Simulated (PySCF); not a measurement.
# ErH3O3: ligand-field states

What do calculations give for the ligand-field states of ErH3O3?

Computed with PySCF 2.14.0 and routines of our own; the level stands in each step. Atoms count from 0.

## 1. The starting structure

7 atoms, charge 0, states of the metal's open shell are computed; geometry from: model geometry, bond lengths from ionic radii.

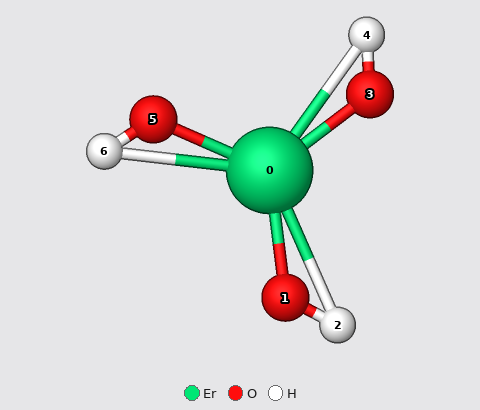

The starting geometry (erbium green, oxygen red, hydrogen white); sticks join atoms by distance alone.

## 2. Ligand-field states: state-averaged CASSCF

The job: settings as JSON, then the geometry in Å.

```
{"job": {"kind": "lf", "basis": {"metal": "x2c-TZVPall", "ligand": "x2c-SVPall"}, "nevpt": false}, "charge": 0, "metal": "Er", "open_shell": "f11"}
Er     0.000000     0.000000     0.000000
O      2.080000     0.000000     0.000000
H      2.620000     0.800000     0.000000
O     -1.040000     1.801333     0.000000
H     -2.002820     1.868987     0.000000
O     -1.040000    -1.801333     0.000000
H     -0.617180    -2.668987     0.000000
```

With the program's defaults for keys left out, this is: state-averaged CASSCF of the metal f shell, state-interaction spin-orbit coupling.

On the command line:

```console
> OMP_NUM_THREADS=1 python lf_run.py task.json out
```

The driver reads the jobs from task.json and runs them one after another.

The program printed:

```text
basis functions 161, electrons 95, active (11e, 7o)
stage 1: DIIS on the effective Fock matrix, level shift 0.30
cycle   1  E = -13268.1071810387  dE = -1.327e+04  max|g| = 9.015e+00
cycle   2  E = -13175.6927178649  dE =  9.241e+01  max|g| = 1.379e+01
cycle   3  E = -12817.0753715899  dE =  3.586e+02  max|g| = 2.791e+01
cycle   4  E = -13270.5979514442  dE = -4.535e+02  max|g| = 7.592e+00
cycle   5  E = -13287.0691148230  dE = -1.647e+01  max|g| = 5.321e+00
cycle   6  E = -13307.7526671460  dE = -2.068e+01  max|g| = 9.354e-01
cycle   7  E = -13308.6327418761  dE = -8.801e-01  max|g| = 2.122e-01
cycle   8  E = -13308.2719314770  dE =  3.608e-01  max|g| = 3.962e-01
cycle   9  E = -13308.0897795981  dE =  1.822e-01  max|g| = 4.465e-01
cycle  10  E = -13307.8316462146  dE =  2.581e-01  max|g| = 5.587e-01
cycle  11  E = -13308.4526343164  dE = -6.210e-01  max|g| = 2.755e-01
cycle  12  E = -13308.5699258994  dE = -1.173e-01  max|g| = 1.809e-01
cycle  13  E = -13308.6030704008  dE = -3.314e-02  max|g| = 1.752e-01
cycle  14  E = -13308.6198489149  dE = -1.678e-02  max|g| = 1.654e-01
cycle  15  E = -13308.3825253234  dE =  2.373e-01  max|g| = 3.576e-01
stage 2: quasi-Newton rotations from the point of smallest gradient
cycle  17  E = -13308.7575757372  dE = -1.377e-01  max|g| = 6.070e-02
cycle  18  E = -13308.7688737888  dE = -1.130e-02  max|g| = 3.855e-02
cycle  19  E = -13308.7721871478  dE = -3.313e-03  max|g| = 7.428e-03
cycle  20  E = -13308.7723109721  dE = -1.238e-04  max|g| = 5.430e-03
cycle  21  E = -13308.7723443616  dE = -3.339e-05  max|g| = 1.952e-03
cycle  22  E = -13308.7723493558  dE = -4.994e-06  max|g| = 8.511e-04
cycle  23  E = -13308.7723502704  dE = -9.146e-07  max|g| = 1.490e-04
cycle  24  E = -13308.7723503467  dE = -7.635e-08  max|g| = 6.655e-05
cycle  25  E = -13308.7723503606  dE = -1.393e-08  max|g| = 1.925e-05
cycle  26  E = -13308.7723503626  dE = -1.999e-09  max|g| = 1.052e-05
cycle  27  E = -13308.7723503628  dE = -1.746e-10  max|g| = 3.649e-06
converged average energy = -13308.7723503628

 mult deg   label        CASSCF/cm-1   NEVPT2/cm-1
   4   1   4A''                0.0
   4   1   4A''                5.9
   4   2   4E'               193.9
   4   2   4E''              242.7
   4   1   4A'               269.5
   4   1   4A'               531.3
   4   2   4E''              594.3
   4   2   4E'               688.8
   4   1   4A''              727.3
   2   1   2A''            18022.6
   2   2   2E'             18033.1
   2   2   2E''            18078.4
   2   1   2A'             18144.6
   4   1   4A''            18160.2
   4   2   4E'             18182.8
   2   1   2A'             18183.7
   2   2   2E''            18251.7
   4   2   4E''            18271.1
   2   2   2E'             18344.6
   4   1   4A''            18462.5
   4   1   4A'             18787.5
   4   1   4A'             18964.6
   2   1   2A''            23671.0
   2   2   2E'             23756.9
   2   2   2E''            23973.6
   2   1   2A'             24246.3
   2   1   2A'             24272.3
   2   2   2E''            24583.6
   2   2   2E'             26074.6
   2   1   2A''            26471.9
   2   1   2A''            26476.2
   2   2   2E'             26896.3
   2   2   2E''            27293.9
   2   1   2A'             27609.6
   2   1   2A'             27640.2
   2   2   2E''            27865.0
   2   2   2E'             28008.1
   2   1   2A''            28055.7
   4   1   4A''            28733.7
   4   2   4E'             28785.0
   4   2   4E''            28798.4
   4   2   4E''            28963.8
   4   1   4A'             29043.8
   4   1   4A'             29194.6
   2   2   2E'             32613.7
   2   1   2A''            32695.0
   2   1   2A''            32954.1
   2   2   2E''            33673.3
   2   2   2E'             33820.7
   2   2   2E''            42662.4
   2   1   2A''            43255.9
   2   1   2A''            43258.2
   2   2   2E'             43479.7
   2   2   2E'             43488.9
   2   2   2E''            43736.0
   2   1   2A'             43904.7
   2   1   2A'             43949.9
   2   2   2E''            44055.6
   2   2   2E'             44129.1
   2   1   2A''            44131.4

spin-orbit levels / cm-1
      0.00  x2  4A'' 0.49 4A'' 0.49
    168.74  x2  4E' 0.75 4A'' 0.11 4A'' 0.10
    258.45  x2  4E'' 0.54 4E' 0.34 4E'' 0.06
    337.19  x2  4E'' 0.41 4A' 0.26 4A' 0.18
    412.34  x2  4A' 0.35 4E'' 0.26 4E'' 0.23
    621.02  x2  4E'' 0.50 4A' 0.28 4E' 0.19
    685.17  x2  4E' 0.44 4E'' 0.30 4A'' 0.17
    730.64  x2  4E' 0.48 4A'' 0.41 4E'' 0.09
   6509.46  x2  4A'' 0.39 4A'' 0.39 4E' 0.20
   6649.10  x2  4E' 0.38 4E'' 0.31 4A'' 0.13
   6761.96  x2  4E' 0.37 4A' 0.25 4A' 0.17
   6864.48  x2  4E'' 0.47 4E'' 0.34 4E' 0.10
   6995.34  x2  4E' 0.42 4A' 0.20 4A' 0.14
   7073.38  x2  4A'' 0.41 4E'' 0.24 4A' 0.16
   7121.46  x2  4E' 0.55 4E'' 0.28 4A'' 0.11
  10564.60  x2  4A'' 0.31 4A'' 0.31 4E' 0.22
  10688.60  x2  4E'' 0.28 4E' 0.28 2E'' 0.09
  10798.06  x2  4E' 0.29 4A' 0.17 4A' 0.15
  10905.89  x2  4E'' 0.32 4E'' 0.31 4E' 0.23
  10977.82  x2  4A'' 0.29 4A' 0.21 4E' 0.19
  11020.90  x2  4E' 0.38 4E'' 0.32 4A'' 0.12
  13374.28  x2  4A'' 0.29 4A'' 0.29 4E' 0.15
  13468.72  x2  4E' 0.32 4E'' 0.30 4A' 0.13
  13633.80  x2  4E'' 0.20 4E'' 0.18 4A' 0.18
  13694.63  x2  4E'' 0.26 4E' 0.19 4A' 0.11
  13777.34  x2  4E' 0.35 4A'' 0.23 4E'' 0.12
  18921.65  x2  4E' 0.31 4A'' 0.30 2A'' 0.14
  18964.55  x2  4E' 0.34 2E' 0.16 4A'' 0.15
  19056.99  x2  4E'' 0.32 4E' 0.26 2E'' 0.19
  19245.02  x2  4E'' 0.43 2A' 0.11 4A' 0.10
```

Run time: 17 s. Hardware: 1 thread of Arm Neoverse V2, shared host; peak memory 0.41 GiB.

Warnings kept with the result: spin Hamiltonian not valid, low-lying orbital states.

In short:

```csv
quantity,value
spin-orbit constant ζ,2388 cm⁻¹
```

Powder susceptibility:

```csv
T (K),χT (cm³ K/mol),μ(eff)
2,10.017,8.95
5,10.050,8.96
10,10.106,8.99
20,10.218,9.04
30,10.330,9.09
50,10.538,9.18
75,10.746,9.27
100,10.893,9.33
150,11.066,9.41
200,11.157,9.45
250,11.212,9.47
300,11.249,9.48
```

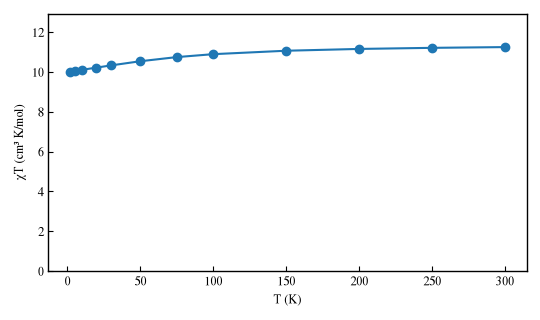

χT against temperature.

## 3. Ligand-field states: state-averaged CASSCF (shift 0.1)

The job: settings as JSON, then the geometry in Å.

```
{"job": {"kind": "lf", "basis": {"metal": "x2c-TZVPall", "ligand": "x2c-SVPall"}, "nevpt": false, "shift": 0.1}, "charge": 0, "metal": "Er", "open_shell": "f11"}
Er     0.000000     0.000000     0.000000
O      2.080000     0.000000     0.000000
H      2.620000     0.800000     0.000000
O     -1.040000     1.801333     0.000000
H     -2.002820     1.868987     0.000000
O     -1.040000    -1.801333     0.000000
H     -0.617180    -2.668987     0.000000
```

Level: state-averaged CASSCF of the metal f shell, state-interaction spin-orbit coupling.

The program printed:

```text
basis functions 161, electrons 95, active (11e, 7o)
stage 1: DIIS on the effective Fock matrix, level shift 0.10
cycle   1  E = -13268.1071810387  dE = -1.327e+04  max|g| = 9.015e+00
cycle   2  E = -13161.5090730171  dE =  1.066e+02  max|g| = 1.480e+01
cycle   3  E = -12812.0234108134  dE =  3.495e+02  max|g| = 2.813e+01
cycle   4  E = -13262.2767368452  dE = -4.503e+02  max|g| = 7.965e+00
cycle   5  E = -13287.7391898911  dE = -2.546e+01  max|g| = 5.639e+00
cycle   6  E = -13306.9755598858  dE = -1.924e+01  max|g| = 1.817e+00
cycle   7  E = -13307.6539382486  dE = -6.784e-01  max|g| = 8.454e-01
cycle   8  E = -13307.8789628290  dE = -2.250e-01  max|g| = 5.597e-01
cycle   9  E = -13308.4178582033  dE = -5.389e-01  max|g| = 4.124e-01
cycle  10  E = -13308.4743986066  dE = -5.654e-02  max|g| = 9.816e-02
cycle  11  E = -13307.9817697460  dE =  4.926e-01  max|g| = 3.964e-01
...
cycle  34  E = -13308.7442273883  dE = -6.983e-02  max|g| = 8.109e-02
cycle  36  E = -13308.7681371053  dE = -2.391e-02  max|g| = 7.240e-02
cycle  37  E = -13308.7707892340  dE = -2.652e-03  max|g| = 6.169e-02
cycle  38  E = -13308.7721886814  dE = -1.399e-03  max|g| = 8.537e-03
cycle  39  E = -13308.7723221926  dE = -1.335e-04  max|g| = 4.218e-03
cycle  40  E = -13308.7723484961  dE = -2.630e-05  max|g| = 1.474e-03
cycle  41  E = -13308.7723502270  dE = -1.731e-06  max|g| = 1.981e-04
cycle  42  E = -13308.7723503397  dE = -1.127e-07  max|g| = 9.121e-05
cycle  43  E = -13308.7723503596  dE = -1.991e-08  max|g| = 3.766e-05
cycle  44  E = -13308.7723503625  dE = -2.867e-09  max|g| = 1.151e-05
cycle  45  E = -13308.7723503628  dE = -2.983e-10  max|g| = 2.555e-06
converged average energy = -13308.7723503628

 mult deg   label        CASSCF/cm-1   NEVPT2/cm-1
   4   1   4A''                0.0
   4   1   4A''                5.9
   4   2   4E'               193.8
   4   2   4E''              242.6
   4   1   4A'               269.5
   4   1   4A'               531.3
   4   2   4E''              594.3
   4   2   4E'               688.8
   4   1   4A''              727.3
   2   1   2A''            18022.6
   2   2   2E'             18033.1
   2   2   2E''            18078.4
   2   1   2A'             18144.6
   4   1   4A''            18160.2
   4   2   4E'             18182.8
   2   1   2A'             18183.7
   2   2   2E''            18251.7
   4   2   4E''            18271.1
   2   2   2E'             18344.6
   4   1   4A''            18462.5
   4   1   4A'             18787.5
   4   1   4A'             18964.6
   2   1   2A''            23671.0
   2   2   2E'             23756.9
   2   2   2E''            23973.6
   2   1   2A'             24246.3
   2   1   2A'             24272.3
   2   2   2E''            24583.6
   2   2   2E'             26074.6
   2   1   2A''            26471.9
   2   1   2A''            26476.2
   2   2   2E'             26896.3
   2   2   2E''            27293.9
   2   1   2A'             27609.6
   2   1   2A'             27640.2
   2   2   2E''            27864.9
   2   2   2E'             28008.1
   2   1   2A''            28055.7
   4   1   4A''            28733.7
   4   2   4E'             28785.0
   4   2   4E''            28798.4
   4   2   4E''            28963.8
   4   1   4A'             29043.8
   4   1   4A'             29194.6
   2   2   2E'             32613.7
   2   1   2A''            32695.0
   2   1   2A''            32954.1
   2   2   2E''            33673.2
   2   2   2E'             33820.6
   2   2   2E''            42662.5
   2   1   2A''            43255.9
   2   1   2A''            43258.2
   2   2   2E'             43479.7
   2   2   2E'             43488.9
   2   2   2E''            43736.0
   2   1   2A'             43904.7
   2   1   2A'             43949.9
   2   2   2E''            44055.6
   2   2   2E'             44129.1
   2   1   2A''            44131.4

spin-orbit levels / cm-1
      0.00  x2  4A'' 0.49 4A'' 0.49
    168.73  x2  4E' 0.75 4A'' 0.11 4A'' 0.10
    258.44  x2  4E'' 0.54 4E' 0.34 4E'' 0.06
    337.18  x2  4E'' 0.41 4A' 0.26 4A' 0.18
    412.32  x2  4A' 0.35 4E'' 0.26 4E'' 0.23
    621.00  x2  4E'' 0.50 4A' 0.28 4E' 0.19
    685.16  x2  4E' 0.44 4E'' 0.30 4A'' 0.17
    730.62  x2  4E' 0.48 4A'' 0.41 4E'' 0.09
   6509.46  x2  4A'' 0.39 4A'' 0.39 4E' 0.20
   6649.09  x2  4E' 0.38 4E'' 0.31 4A'' 0.13
   6761.95  x2  4E' 0.37 4A' 0.25 4A' 0.17
   6864.46  x2  4E'' 0.47 4E'' 0.34 4E' 0.10
   6995.32  x2  4E' 0.42 4A' 0.20 4A' 0.14
   7073.36  x2  4A'' 0.41 4E'' 0.24 4A' 0.16
   7121.44  x2  4E' 0.55 4E'' 0.28 4A'' 0.11
  10564.60  x2  4A'' 0.31 4A'' 0.31 4E' 0.22
  10688.60  x2  4E'' 0.28 4E' 0.28 2E'' 0.09
  10798.05  x2  4E' 0.29 4A' 0.17 4A' 0.15
  10905.88  x2  4E'' 0.32 4E'' 0.31 4E' 0.23
  10977.80  x2  4A'' 0.29 4A' 0.21 4E' 0.19
  11020.88  x2  4E' 0.38 4E'' 0.32 4A'' 0.12
  13374.28  x2  4A'' 0.29 4A'' 0.29 4E' 0.15
  13468.71  x2  4E' 0.32 4E'' 0.30 4A' 0.13
  13633.79  x2  4E'' 0.20 4E'' 0.18 4A' 0.18
  13694.61  x2  4E'' 0.26 4E' 0.19 4A' 0.11
  13777.32  x2  4E' 0.35 4A'' 0.23 4E'' 0.12
  18921.64  x2  4E' 0.31 4A'' 0.30 2A'' 0.14
  18964.54  x2  4E' 0.34 2E' 0.16 4A'' 0.15
  19056.98  x2  4E'' 0.32 4E' 0.26 2E'' 0.19
  19245.01  x2  4E'' 0.43 2A' 0.11 4A' 0.10
```

Wall time 17 s (1 thread of Arm Neoverse V2, shared host); peak memory 0.43 GiB.

Warnings kept with the result: spin Hamiltonian not valid, low-lying orbital states.

Key values:

```csv
quantity,value
spin-orbit constant ζ,2388 cm⁻¹
```

Powder susceptibility:

```csv
T (K),χT (cm³ K/mol),μ(eff)
2,10.017,8.95
20,10.218,9.04
100,10.893,9.33
300,11.249,9.48
```

## 4. Ligand-field states: state-averaged CASSCF (soc bare)

The job: settings as JSON, then the geometry in Å.

```
{"job": {"kind": "lf", "basis": {"metal": "x2c-TZVPall", "ligand": "x2c-SVPall"}, "nevpt": false, "soc": "bare"}, "charge": 0, "metal": "Er", "open_shell": "f11"}
Er     0.000000     0.000000     0.000000
O      2.080000     0.000000     0.000000
H      2.620000     0.800000     0.000000
O     -1.040000     1.801333     0.000000
H     -2.002820     1.868987     0.000000
O     -1.040000    -1.801333     0.000000
H     -0.617180    -2.668987     0.000000
```

Level: state-averaged CASSCF of the metal f shell, state-interaction spin-orbit coupling.

The program printed:

```text
basis functions 161, electrons 95, active (11e, 7o)
stage 1: DIIS on the effective Fock matrix, level shift 0.30
cycle   1  E = -13268.1071810387  dE = -1.327e+04  max|g| = 9.015e+00
cycle   2  E = -13175.6927178649  dE =  9.241e+01  max|g| = 1.379e+01
cycle   3  E = -12817.0753715899  dE =  3.586e+02  max|g| = 2.791e+01
cycle   4  E = -13270.5979514442  dE = -4.535e+02  max|g| = 7.592e+00
cycle   5  E = -13287.0691148230  dE = -1.647e+01  max|g| = 5.321e+00
cycle   6  E = -13307.7526671460  dE = -2.068e+01  max|g| = 9.354e-01
cycle   7  E = -13308.6327418761  dE = -8.801e-01  max|g| = 2.122e-01
cycle   8  E = -13308.2719314770  dE =  3.608e-01  max|g| = 3.962e-01
cycle   9  E = -13308.0897795981  dE =  1.822e-01  max|g| = 4.465e-01
cycle  10  E = -13307.8316462146  dE =  2.581e-01  max|g| = 5.587e-01
cycle  11  E = -13308.4526343164  dE = -6.210e-01  max|g| = 2.755e-01
cycle  12  E = -13308.5699258994  dE = -1.173e-01  max|g| = 1.809e-01
cycle  13  E = -13308.6030704008  dE = -3.314e-02  max|g| = 1.752e-01
cycle  14  E = -13308.6198489149  dE = -1.678e-02  max|g| = 1.654e-01
cycle  15  E = -13308.3825253234  dE =  2.373e-01  max|g| = 3.576e-01
stage 2: quasi-Newton rotations from the point of smallest gradient
cycle  17  E = -13308.7575757372  dE = -1.377e-01  max|g| = 6.070e-02
cycle  18  E = -13308.7688737888  dE = -1.130e-02  max|g| = 3.855e-02
cycle  19  E = -13308.7721871478  dE = -3.313e-03  max|g| = 7.428e-03
cycle  20  E = -13308.7723109721  dE = -1.238e-04  max|g| = 5.430e-03
cycle  21  E = -13308.7723443616  dE = -3.339e-05  max|g| = 1.952e-03
cycle  22  E = -13308.7723493558  dE = -4.994e-06  max|g| = 8.511e-04
cycle  23  E = -13308.7723502704  dE = -9.146e-07  max|g| = 1.490e-04
cycle  24  E = -13308.7723503467  dE = -7.635e-08  max|g| = 6.655e-05
cycle  25  E = -13308.7723503606  dE = -1.393e-08  max|g| = 1.925e-05
cycle  26  E = -13308.7723503626  dE = -1.999e-09  max|g| = 1.052e-05
cycle  27  E = -13308.7723503628  dE = -1.746e-10  max|g| = 3.649e-06
converged average energy = -13308.7723503628

 mult deg   label        CASSCF/cm-1   NEVPT2/cm-1
   4   1   4A''                0.0
   4   1   4A''                5.9
   4   2   4E'               193.9
   4   2   4E''              242.7
   4   1   4A'               269.5
   4   1   4A'               531.3
   4   2   4E''              594.3
   4   2   4E'               688.8
   4   1   4A''              727.3
   2   1   2A''            18022.6
   2   2   2E'             18033.1
   2   2   2E''            18078.4
   2   1   2A'             18144.6
   4   1   4A''            18160.2
   4   2   4E'             18182.8
   2   1   2A'             18183.7
   2   2   2E''            18251.7
   4   2   4E''            18271.1
   2   2   2E'             18344.6
   4   1   4A''            18462.5
   4   1   4A'             18787.5
   4   1   4A'             18964.6
   2   1   2A''            23671.0
   2   2   2E'             23756.9
   2   2   2E''            23973.6
   2   1   2A'             24246.3
   2   1   2A'             24272.3
   2   2   2E''            24583.6
   2   2   2E'             26074.6
   2   1   2A''            26471.9
   2   1   2A''            26476.2
   2   2   2E'             26896.3
   2   2   2E''            27293.9
   2   1   2A'             27609.6
   2   1   2A'             27640.2
   2   2   2E''            27865.0
   2   2   2E'             28008.1
   2   1   2A''            28055.7
   4   1   4A''            28733.7
   4   2   4E'             28785.0
   4   2   4E''            28798.4
   4   2   4E''            28963.8
   4   1   4A'             29043.8
   4   1   4A'             29194.6
   2   2   2E'             32613.7
   2   1   2A''            32695.0
   2   1   2A''            32954.1
   2   2   2E''            33673.3
   2   2   2E'             33820.7
   2   2   2E''            42662.4
   2   1   2A''            43255.9
   2   1   2A''            43258.2
   2   2   2E'             43479.7
   2   2   2E'             43488.9
   2   2   2E''            43736.0
   2   1   2A'             43904.7
   2   1   2A'             43949.9
   2   2   2E''            44055.6
   2   2   2E'             44129.1
   2   1   2A''            44131.4

spin-orbit levels / cm-1
      0.00  x2  4A'' 0.47 4A'' 0.47 2E' 0.06
    177.04  x2  4E' 0.73 4A'' 0.10 4A'' 0.09
    279.16  x2  4E'' 0.52 4E' 0.33 4E'' 0.06
    370.72  x2  4E'' 0.39 4A' 0.25 4A' 0.19
    457.36  x2  4A' 0.33 4E'' 0.24 4E'' 0.23
    658.61  x2  4E'' 0.48 4A' 0.26 4E' 0.19
    728.30  x2  4E' 0.43 4E'' 0.28 4A'' 0.16
    775.78  x2  4E' 0.46 4A'' 0.40 4E'' 0.08
  12658.92  x2  4A'' 0.39 4A'' 0.38 4E' 0.20
  12802.82  x2  4E' 0.38 4E'' 0.30 4A'' 0.13
  12919.60  x2  4E' 0.37 4A' 0.25 4A' 0.17
  13026.18  x2  4E'' 0.46 4E'' 0.34 4E' 0.10
  13157.22  x2  4E' 0.41 4A' 0.21 4A' 0.14
  13238.18  x2  4A'' 0.40 4E'' 0.24 4A' 0.16
  13287.60  x2  4E' 0.54 4E'' 0.28 4A'' 0.11
  15908.27  x2  2E'' 0.28 2E'' 0.16 4E'' 0.12
  15930.04  x2  2E' 0.25 2E' 0.17 4E' 0.14
  15979.55  x2  2A' 0.17 2A' 0.15 4E'' 0.12
  16024.75  x2  2A'' 0.19 2A'' 0.17 2E' 0.15
  16038.30  x2  2E'' 0.34 4E' 0.17 4E'' 0.12
  16233.39  x2  2E' 0.39 4A'' 0.18 4A'' 0.18
  16379.93  x2  2E' 0.25 4E' 0.20 4E'' 0.20
  16483.16  x2  2E'' 0.25 4A' 0.13 4A'' 0.11
  16577.26  x2  4E'' 0.18 2A' 0.16 4E'' 0.11
  16707.37  x2  4E' 0.23 2E'' 0.20 2A' 0.10
  16777.80  x2  2E' 0.23 2E'' 0.22 4A'' 0.11
  24305.94  x2  4A'' 0.38 2E' 0.23 2A'' 0.20
  24482.83  x2  4E' 0.22 4E' 0.16 4A'' 0.15
  24497.07  x2  4E' 0.18 4E'' 0.15 4E' 0.12
  24519.36  x2  4E'' 0.17 4E'' 0.17 4E' 0.13
```

Run time: 11 s. Hardware: 1 thread of Arm Neoverse V2, shared host; peak memory 0.43 GiB.

Warnings kept with the result: spin Hamiltonian not valid, low-lying orbital states.

In short:

```csv
quantity,value
spin-orbit constant ζ,4447 cm⁻¹
```

Powder susceptibility:

```csv
T (K),χT (cm³ K/mol),μ(eff)
2,9.934,8.91
20,10.124,9.00
100,10.773,9.28
300,11.141,9.44
```

## 5. The runs side by side

From the CASSCF states (cm⁻¹; the spread is that of the fitted one-electron ligand-field levels):

```csv
step,setting,ground state,next state,orbital spread,ζ,"μ(eff), 300 K"
2,as given,4A'',4A'' at 6,2138,2388,9.48
3,shift 0.1,4A'',4A'' at 6,2138,2388,9.48
4,soc bare,4A'',4A'' at 6,2138,4447,9.44
```

## 6. Summary of results

```
                                                         quantity       value
            spin-orbit constant ζ (step 2, state-averaged CASSCF)   2388 cm⁻¹
ground multiplicity, μ(eff) at 300 K (step 2, 3 donors at 2.08 Å)  4, 9.48 μB
ground multiplicity, μ(eff) at 300 K (step 3, 3 donors at 2.08 Å)  4, 9.48 μB
ground multiplicity, μ(eff) at 300 K (step 4, 3 donors at 2.08 Å)  4, 9.44 μB
```

**Reading.** In step 2, χT goes from 10.02 at 2 K to 11.25 cm³ K/mol at 300 K, as higher levels fill or mix in. The bare spin-orbit operator lacks the screening by other electrons, so its ζ comes out too large.
